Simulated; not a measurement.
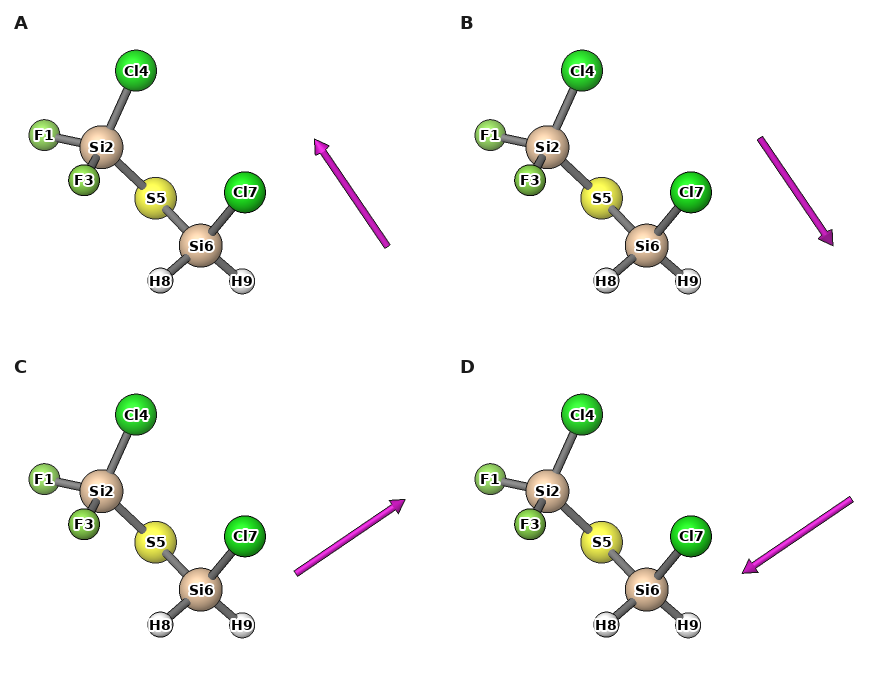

The same molecule four times, each with an arrow. The geometry was computed by an optimisation with PBE0-D4/def2-TZVP. No frequency run is at hand to confirm it as a minimum. Method: RKS r2SCAN-D4/def2-TZVPP.

### Which arrow points along the dipole moment, from the negative to the positive end?

B. The dipole moment is 1.50 D; it points from the side of Cl4 to the side of H9 (the outermost atoms at the two ends).

Run time: the r2SCAN-D4/def2-TZVPP single point behind this (9 atoms in its input) took 5.5 s on one NVIDIA H100 GPU, with 2 threads of AMD EPYC 7R13. The host and GPU were shared, so the time is rough. The program was a development build.
